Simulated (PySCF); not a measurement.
BHO: frequency calculation

- system: BHO
- method: RKS PBE0-D4/def2-TZVP, density fitting (PySCF 2.14.0)

The geometry comes from this level: PBE0-D4/def2-TZVP.

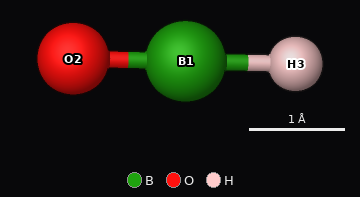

**Figure 1.** The structure as given in the input (ball-and-stick view, seen at a tilt; atoms are numbered from 1 in the order of the input). Bond lengths as drawn: B–H 1.17 Å and B–O 1.20 Å.

**Input file**
```python
import json, numpy as np
from pyscf import gto, scf, dft, mp, cc
EV, BOHR = 27.211386245988, 0.529177210903
mol = gto.M(atom="""
B -1.724371 -0.264148 -1.293980
O -1.635250 -1.445667 -1.470644
H -1.811735 0.892519 -1.121116
""", basis="def2-tzvp", charge=0, spin=0, max_memory=8670, verbose=0)
def mean_field(mol, dm=None):
    mf = dft.RKS(mol, xc="pbe0").density_fit()
    mf.conv_tol = 1e-9; mf.grids.level = 4
    mf.kernel(dm0=dm)
    if not mf.converged: mf = mf.newton().run(mf.mo_coeff, mf.mo_occ)
    assert mf.converged
    return mf
def d4(mol):
    from pyscf.dispersion.dftd4 import DFTD4Dispersion
    real = gto.M(atom=[(mol.atom_pure_symbol(i), mol.atom_coord(i)) for i in range(3)], unit='B', charge=mol.charge, spin=None, basis='def2-svp', verbose=0)
    r = DFTD4Dispersion(real, xc="pbe0", atm=True).get_dispersion(grad=True); return r["energy"], r["gradient"]
def energy_and_gradient(mol, dm=None):
    mf = mean_field(mol, dm); e, g = d4(mol)
    return mf, (mf.e_tot + e) * EV, (mf.nuc_grad_method().kernel()[:3] + g) * EV / BOHR
out = {}
from pyscf.hessian import thermo
mf = mean_field(mol); n = mol.natm; h = mf.Hessian().kernel(); x0 = mol.atom_coords()
for i in range(n):
    for a in range(3):
        g = []
        for s in (1, -1):
            x = x0.copy(); x[i, a] += s * 0.005; g.append(d4(mol.set_geom_(x, unit='B', inplace=False))[1])
        h[i, :, a, :] += (g[0] - g[1]) / 0.01
for i in range(n): h[i, i] -= h[i].sum(0)  # translational sum rule: the analytic Hessian lacks the grid's response
w = thermo.harmonic_analysis(mol, h, imaginary_freq=False)['freq_wavenumber']; r = w[w > 0] * 1.239842e-4; T = [298.15, 498.15, 698.15, 898.15]
print("Vibrations: " + " ".join(f"{a:.2f}" for a in w) + f" cm⁻¹, zero-point energy {r.sum() / 2:.6f} eV")
A = [r.sum() / 2 + 8.617333e-5 * t * np.log(1 - np.exp(-r / 8.617333e-5 / t)).sum() for t in T]
out.update(energy=(mf.e_tot + d4(mol)[0]) * EV, converged=True, hessian=(h.transpose(0, 2, 1, 3).reshape(3 * n, -1) * EV / BOHR**2).round(5).tolist(), temperatures=T, free_energy=A)
out['s2'] = mf.spin_square()[0]; out['nelec'] = mol.nelec
print(f"Total energy {out['energy']:.6f} eV, <S^2> {out['s2']:.4f}")
json.dump(out, open("out.json", "w"), default=float)
```

Launched with:
```bash
OMP_NUM_THREADS=4 python run.py
```

**What the program printed**
```
Vibrations: 778.30 778.33 1883.47 2892.98 cm⁻¹, zero-point energy 0.392601 eV
Total energy -2738.262739 eV, <S^2> 0.0000
```

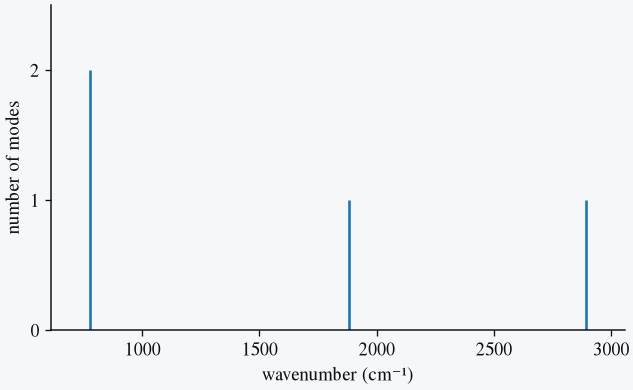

**Figure 2.** Harmonic vibrational wavenumbers from the force constants; neighbouring modes closer than 10 cm⁻¹ are counted in one stick. 4 modes from 778 to 2893 cm⁻¹, none imaginary.

**Results in brief**

```json
{"quantity": "outcome", "value": "converged"}
{"quantity": "total energy", "value": "−2738.2627 eV"}
{"quantity": "hardware", "value": "4 threads of Arm Neoverse V1, 23 GiB of memory available, shared host"}
{"quantity": "wall time", "value": "8.7 s (CPU time 27 s)"}
{"quantity": "peak memory", "value": "0.93 GiB"}
```
